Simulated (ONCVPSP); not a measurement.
# An ONCV potential for gallium, from input to tests

Task: generate the file, and judge it by its errors in other configurations, its logarithmic derivatives, its ghosts and its cutoff.

Program: ONCVPSP 4.0.1.1 (patched build). Reference atom: PBEsol, scalar-relativistic, spherical and spin-unpolarised. All values are calculated.

### 1 The atom and the settings

The settings as typed:

```json
{
  "element": "gallium (Ga, Z = 31)",
  "type": "optimised norm-conserving Vanderbilt (ONCV)",
  "frozen core": "[Ar]",
  "valence charge": "13",
  "reference configuration": "3d10 4s2 4p1",
  "partial waves": "4s: rc 1.70 bohr, ncon 3, nbas 7, qcut 3.5 1/bohr, 2 projectors, debl 2.3 Ha; 4p: rc 2.25 bohr, ncon 3, nbas 6, qcut 4 1/bohr, 1 projector; 3d: rc 1.05 bohr, ncon 3, nbas 8, qcut 16.4 1/bohr, local",
  "local potential": "the d channel",
  "core correction": "Teter function, parameters optimised by the program"
}
```

An earlier all-electron run gives the scale for the radii.

All-electron outer shells of the reference configuration (PBEsol, scalar-relativistic, ld1.x):

```csv
shell,level (eV),outermost node (bohr),outermost maximum (bohr)
3s,-147.78,0.27,0.56
3p,-98.68,0.24,0.56
3d,-19.16,–,0.53
4s,-8.96,0.81,1.90
4p,-2.57,0.87,2.53
```

### 2 Generation

Ga.dat reads:

```
# ATOM AND REFERENCE CONFIGURATION
# atsym  z   nc   nv     iexc    psfile
  Ga 31.00    5    3  -116133      upf
#
#   n    l    f
    1    0    2.00
    2    0    2.00
    2    1    6.00
    3    0    2.00
    3    1    6.00
    3    2   10.00
    4    0    2.00
    4    1    1.00
#
# PSEUDOPOTENTIAL AND OPTIMIZATION
# lmax
    2
#
#   l,   rc,      ep,       ncon, nbas, qcut
    0    1.70    0.00    3    7    3.50
    1    2.25    0.00    3    6    4.00
    2    1.05    0.00    3    8   16.40
#
# LOCAL POTENTIAL
# lloc, lpopt,  rc(5),   dvloc0
    2    5    1.05    0.00
#
# VANDERBILT-KLEINMAN-BYLANDER PROJECTORs
# l, nproj, debl
    0    2    2.30
    1    1    3.40
    2    0    2.60
#
# MODEL CORE CHARGE
# icmod, fcfact, rcfact
    4    0.30    0.00
#
# LOG DERIVATIVE ANALYSIS
# epsh1, epsh2, depsh
   -2.00    5.00    0.02
#
# OUTPUT GRID
# rlmax, drl
    6.00    0.01
#
# TEST CONFIGURATIONS
# ncnf
    4
# nvcnf
#   n    l    f
    3
    3    2   10.00
    4    0    2.00
    4    1    0.00
#
    3
    3    2   10.00
    4    0    1.00
    4    1    0.00
#
    3
    3    2   10.00
    4    0    0.00
    4    1    0.00
#
    3
    3    2   10.00
    4    0    0.00
    4    1    3.00
#
```

Started as:

```bash
oncvpsp.x < Ga.dat > Ga.out
```

What the program wrote to Ga.out (without the consistency checks and plot data):

```text
ONCVPSP  (Optimized Norm-Conservinng Vanderbilt PSeudopotential)
scalar-relativistic version 4.0.1.1, modified

#   n    l    f        energy (Ha)
    1    0    2.00    -3.7561965E+02
    2    0    2.00    -4.6348649E+01
    2    1    6.00    -4.0359209E+01
    3    0    2.00    -5.4307204E+00
    3    1    6.00    -3.6264969E+00
    3    2   10.00    -7.0419174E-01
    4    0    2.00    -3.2937413E-01
    4    1    1.00    -9.4479440E-02

Reference configufation results
  iterations    32
  all-electron total energy (Ha)   -1.94245904D+03

Begin loop to  construct optimized pseudo wave functions
and semi-local pseudopoentials for all angular momenta

   Wellstate for l =  0  n =  6
     eigenvalue =   1.9706
     asymptotic potential =   2.4706
     half-point radius =  3.9820

Calculating optimized projector #   1

 for l=   0

    Fraction of norm inside rc  0.254742
    Optimizing pswf for qcut=   3.51 a_B^-1,  ecut=   6.16 Ha
    Residual kinetic energy error=  1.94D-03 Ha

    Energy error per electron        Cutoff
         Ha          eV             Ha
         0.01000     0.27211        4.36
         0.00100     0.02721        7.76
         0.00010     0.00272       41.35
         0.00001     0.00027       67.26

Calculating optimized projector #   2

 for l=   0

    Fraction of norm inside rc  0.106765
    Optimizing pswf for qcut=   3.51 a_B^-1,  ecut=   6.16 Ha
    Residual kinetic energy error=  1.28D-02 Ha

    Energy error per electron        Cutoff
         Ha          eV             Ha
         0.01000     0.27211        6.40
         0.00100     0.02721       14.26
         0.00010     0.00272       42.88
         0.00001     0.00027       90.09

Calculating optimized projector #   1

 for l=   1

    Fraction of norm inside rc  0.239206
    Optimizing pswf for qcut=   4.00 a_B^-1,  ecut=   8.01 Ha
    Residual kinetic energy error=  2.33D-05 Ha

    Energy error per electron        Cutoff
         Ha          eV             Ha
         0.01000     0.27211        1.35
         0.00100     0.02721        2.76
         0.00010     0.00272        6.57
         0.00001     0.00027       12.91

Calculating optimized projector #   1

 for l=   2

    Fraction of norm inside rc  0.769344
    Optimizing pswf for qcut=  16.42 a_B^-1,  ecut= 134.77 Ha
    Residual kinetic energy error=  2.05D-07 Ha

    Energy error per electron        Cutoff
         Ha          eV             Ha
         0.01000     0.27211       83.04
         0.00100     0.02721       98.59
         0.00010     0.00272      110.51
         0.00001     0.00027      120.69

Construct Vanderbilt / Kleinmman-Bylander projectors

B matrix Hermiticity error, ll=   0
   1   2   -1.1692E-04

  Orthonormal projector coefficients  1.6547E+01  1.0301E+00

Model core correction analysis
  based on d2Exc/dn_idn_j

d2excae - all-electron derivatives

   -3.043060D-02   -6.147932D-03   -2.484510D-03
   -6.147153D-03   -3.283828D-02   -2.472083D-02
   -2.484224D-03   -2.471605D-02   -2.958694D-02

d2excps - pseudofunction derivatives with no core correction

   -4.913589D-02   -6.720810D-03   -2.576463D-03
   -6.719964D-03   -3.329893D-02   -2.483283D-02
   -2.576199D-03   -2.482837D-02   -2.957439D-02

rms 2nd derivative error    6.243207E-03

rmatch, rhocmatch    0.5158   53.6107

Coarse scan for minimum error
  matrix elements: rms 2nd-derivative errors (mHa)
  column index : amplitude prefactor to rhocmatch
  row index : scale prefactor to rmatch

         1.500  2.000  2.500  3.000  3.500  4.000  4.500  5.000  5.500  6.000

  1.0    5.597  5.441  5.336  5.259  5.196  5.138  5.083  5.029  4.976  4.924
  1.1    5.344  5.133  4.976  4.848  4.734  4.629  4.530  4.435  4.343  4.254
  1.2    5.046  4.766  4.542  4.350  4.178  4.019  3.869  3.727  3.593  3.464
  1.3    4.700  4.340  4.040  3.779  3.544  3.328  3.127  2.939  2.762  2.595
  1.4    4.311  3.863  3.485  3.154  2.857  2.586  2.338  2.107  1.893  1.692
  1.5    3.886  3.349  2.894  2.497  2.144  1.825  1.536  1.271  1.028  0.805
  1.6    3.437  2.813  2.286  1.831  1.430  1.074  0.756  0.478  0.264  0.235
  1.7    2.973  2.269  1.679  1.175  0.740  0.374  0.196  0.402  0.672  0.931
  1.8    2.506  1.730  1.088  0.551  0.173  0.407  0.762  1.091  1.391  1.665
  1.9    2.045  1.207  0.526  0.155  0.591  1.020  1.403  1.745  2.053  2.332

Nelder-Mead iteration
 converged in  20 steps
amplitude prefactor, scale prefactor
    2.1782    2.0880

Optimized Teter model core charge

d2excps - pseudofunction derivatives with core correction

   -3.043725D-02   -6.092067D-03   -2.400909D-03
   -6.091338D-03   -3.306291D-02   -2.475635D-02
   -2.400636D-03   -2.475170D-02   -2.954996D-02

rms 2nd derivative error    9.105073E-05

Pseudoatom total energy  -77.042454

Diagnostic tests using Vanderbilt-Kleinman-Bylander pseudopotentials
  1 or more projectors used as specified by nproj input data

   l    rcore       rmatch      e in        delta e   norm test  slope test

   0   1.7064872   1.7582998  -0.3293741   0.0000348   1.0000642   0.9993515
   0   1.7064872   1.7582998   1.9706259   0.0001178   1.0002897   1.0002897

   1   2.2605188   2.3291530  -0.0944794   0.0000061   1.0000232   0.9996987

   2   1.0511546   1.0830699  -0.7041917  -0.0000129   0.9999947   1.0000148

 Testing for bound ghosts
   n   l    E NL Schr. Eq   E Basis Diag.   E Cutoff

       0                      -12.319280     63.92  WARNING - GHOST(-)
   1   0       -0.329339       -0.316572     63.92

       1                       -6.547327     19.00  WARNING - GHOST(-)
   2   1       -0.094473       -0.081272     19.00

 Testing for highly-localized positive-energy ghosts
       l    <radius>/rc     E Basis Diag.   E Cutoff

Test configuration 0

   n   l     f        eae           eps        diff
   1   0  2.0000 -375.61965393
   2   0  2.0000  -46.34864928
   2   1  6.0000  -40.35920948
   3   0  2.0000   -5.43072042
   3   1  6.0000   -3.62649692
   3   2 10.0000   -0.70419174   -0.70420465   -1.29D-05
   4   0  2.0000   -0.32937413   -0.32933936    3.48D-05
   4   1  1.0000   -0.09447944   -0.09447334    6.10D-06

    Total energies and differences
      AE_ref= -1.94245904D+03  AE_tst= -1.94245904D+03  dif=  0.00D+00
      PS_ref= -7.70424542D+01  PS_tst= -7.70424542D+01  dif=  1.42D-13
      PSP excitation error= -1.42D-13

Test configuration 1

   n   l     f        eae           eps        diff
   1   0  2.0000 -375.92733777
   2   0  2.0000  -46.65355864
   2   1  6.0000  -40.66447422
   3   0  2.0000   -5.73608184
   3   1  6.0000   -3.93199529
   3   2 10.0000   -1.00907077   -1.00770312    1.37D-03
   4   0  2.0000   -0.60131681   -0.60149247   -1.76D-04

    Total energies and differences
      AE_ref= -1.94245904D+03  AE_tst= -1.94225032D+03  dif=  2.09D-01
      PS_ref= -7.70424542D+01  PS_tst= -7.68336532D+01  dif=  2.09D-01
      PSP excitation error= -7.36D-05

Test configuration 2

   n   l     f        eae           eps        diff
   1   0  2.0000 -376.37605627
   2   0  2.0000  -47.09223196
   2   1  6.0000  -41.10399110
   3   0  2.0000   -6.17882276
   3   1  6.0000   -4.37474556
   3   2 10.0000   -1.44746884   -1.44319138    4.28D-03
   4   0  1.0000   -0.95668758   -0.95725723   -5.70D-04

    Total energies and differences
      AE_ref= -1.94245904D+03  AE_tst= -1.94147356D+03  dif=  9.85D-01
      PS_ref= -7.70424542D+01  PS_tst= -7.60564266D+01  dif=  9.86D-01
      PSP excitation error= -5.46D-04

Test configuration 3

psatom: WARNING lschvkbb convergence error n,l,iter=   2   1   4
ea(ii),et,emin,emax -1.028464E-01 -1.131311E-01 -1.131311E-01 -1.131311E-01
run_config: WARNING for fully non-local PS atom, stg. 1
 WARNING no output for configuration 4

Test configuration 4

   n   l     f        eae           eps        diff
   1   0  2.0000 -375.75606837
   2   0  2.0000  -46.47847986
   2   1  6.0000  -40.48924072
   3   0  2.0000   -5.56664160
   3   1  6.0000   -3.76227330
   3   2 10.0000   -0.83584372   -0.83433048    1.51D-03
   4   1  3.0000   -0.14787032   -0.14777511    9.52D-05

    Total energies and differences
      AE_ref= -1.94245904D+03  AE_tst= -1.94196695D+03  dif=  4.92D-01
      PS_ref= -7.70424542D+01  PS_tst= -7.65505545D+01  dif=  4.92D-01
      PSP excitation error=  1.96D-04
```

Run time: 6.9 s. Hardware: 1 thread of Neoverse-V1, shared host.

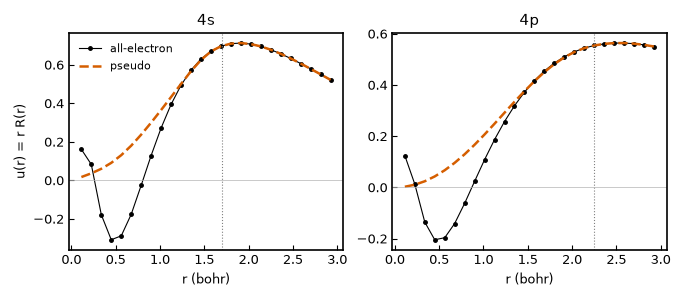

All-electron and pseudo partial waves (4s, 4p), with the matching radii dotted. The curves join 26 sampled radii, too few to resolve the innermost nodes.

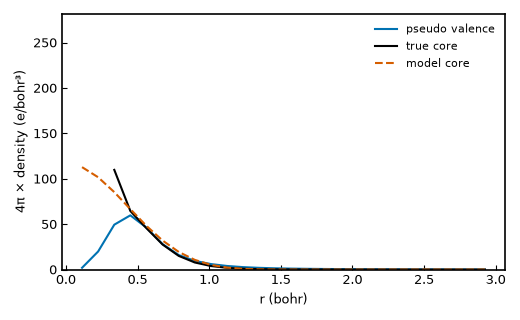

Valence density, true core and model core. The true core is left out near the nucleus, where the program caps it.

### 3 The configuration tests of the same run

1 test gave no usable energy difference (3d10 4s0 4p0).

Excitation and ionisation energies from 3d10 4s2 4p1, with the error of the potential.

| valence configuration | charge | ΔE all-electron (eV) | error AE − PS (meV) |
| --- | --- | --- | --- |
| 3d10 4s2 4p0 | +1 | 5.680 | -2.0 |
| 3d10 4s1 4p0 | +2 | 26.816 | -15 |
| 3d10 4s0 4p3 | 0 | 13.391 | +5.3 |

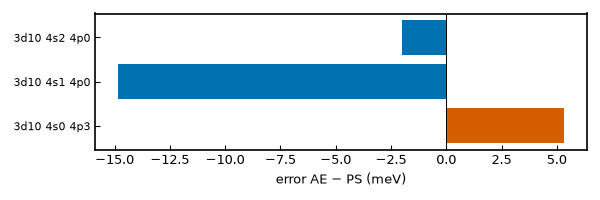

Error of the potential in each test configuration.

### 4 Does it scatter like the atom?

Taken from the files of the generation run. The phase is arctan(r·R′/R) of the radial function R, unwrapped, with energies in Ha. A pole is an energy at which the radial function vanishes at the test radius. The pseudo phase is shifted by a multiple of π to meet the all-electron one at the reference energy. Levels narrower than the energy grid can be missing from the poles. The last column is the largest difference on the grid between −0.5 and +0.5 Ha.

```tsv
channel	radius (bohr)	reference (Ha)	poles AE	poles PS	window around the reference with phases within 0.05 rad (Ha)	largest difference near zero (rad)
s	1.73	-0.33	2.63	2.62	below 4.5	0.000
p	2.29	-0.09	1.27	1.19, 4.92	below 1.8	0.004
d	1.06	-0.70	0.70	0.81	below 2.0	0.012
```

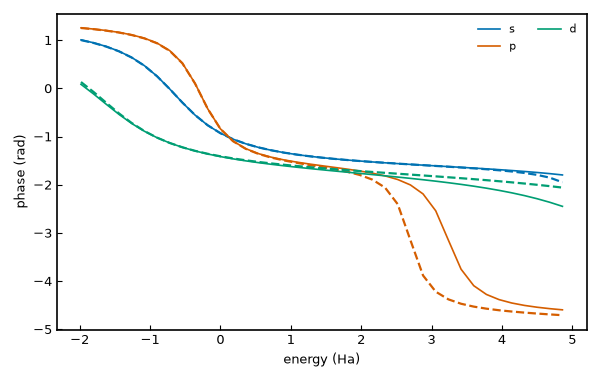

All-electron (solid) and pseudo (dashed) phases against energy.

### 5 Convergence and ghost test

Read off the output, the cutoffs (Ha) at which the residual kinetic energy of the hardest occupied pseudo-wave falls to 1 and 0.1 mHa per electron: 99 Ha and 111 Ha.

The program's own ghost test: GHOST(-) flagged for s at -335.2 eV, p at -178.2 eV; no localised positive-energy state flagged.

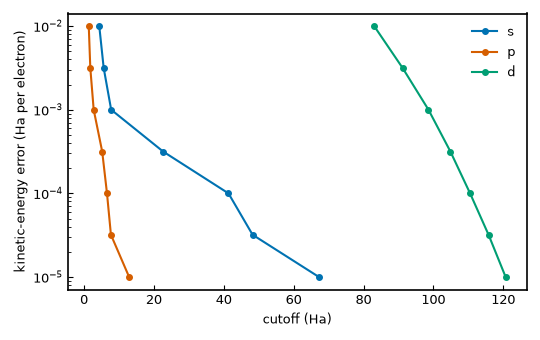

Convergence profile of the first projector's wave in each channel.

### 6 What came out

| quantity | value |
| --- | --- |
| cutoffs for 1 and 0.1 mHa per electron, occupied waves | 99 Ha and 111 Ha |
| bound ghosts | s at -335.22 eV, p at -178.16 eV |
| GHOST(+) flags | none at low energy |
| largest test error (AE − PS) | -15 meV, for 3d10 4s1 4p0 (1 test unsolved) |
| largest phase difference near zero energy, channels read | 0.012 rad |
| rms error of d²Exc/dn², without and with the model core | 6.24 and 0.09 mHa |

In words: A bound ghost (s, p) makes it unfit for use: electrons can fall into a state that the atom doesn't have. By total energies transferability is good where solved: the largest error is 15 meV on 26.8 eV, for 3d10 4s1 4p0. Atomic tests can pass in spite of a ghost, since they solve only for the levels asked. Of the tests 1 gave no usable energy difference, which is a warning in itself. The potential is very hard: the looser tolerance needs 99 Ha. At the looser tolerance the 3d wave is the slowest; 4s needs 8 Ha. Near zero energy the phases of the channels with partial waves agree within 0.012 rad.
